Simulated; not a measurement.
# Into the molecule: siloxane 1, methyl sulfide ends, between Au electrodes

The density of states of siloxane 1, methyl sulfide ends, between Au electrodes, layer by layer along the current (PBE). Dotted lines bound the molecule, the dashed one is the Fermi level; the scale's end colour stands for higher values too. Spin–orbit coupling is left out.

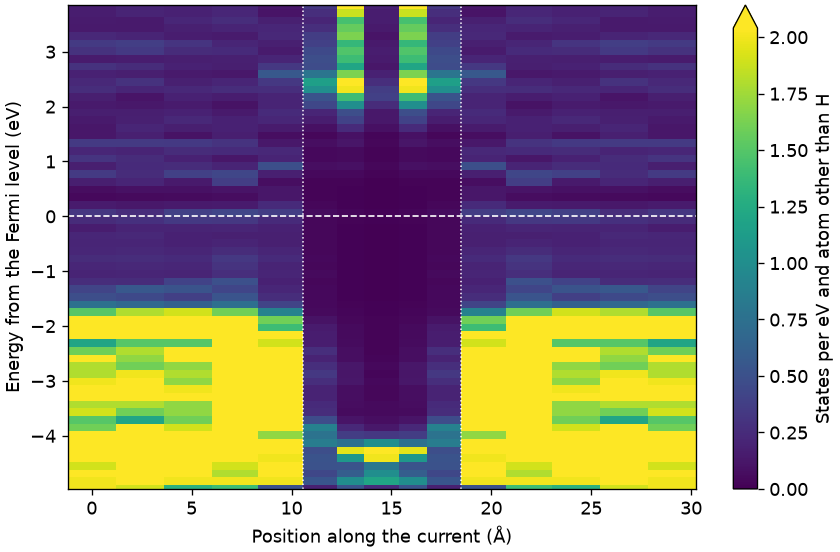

Within 0.15 eV of the Fermi level the electrodes' full layers have 0.27 to 0.38 states per eV and atom. In the molecule's layers it is about 0.048 (C/S), about 0.022 (Si) and about 0.0092 (O), counted for each atom other than hydrogen. How many electrons get through, the map alone doesn't tell. Semilocal functionals put a molecule's levels too close to the Fermi level, which as a rule makes such junctions conduct too well.

Values given without a source come from calculations.

Measured cost: 4.3 min on 1 × NVIDIA GB200 (shared by up to 2 runs) with 16 threads of Arm Neoverse V2, shared host (SCF, transmission and DOS, PBE, Si2H10Au74C2S2O, 91 atoms, k-mesh 4×4×1, cutoff 420 eV).
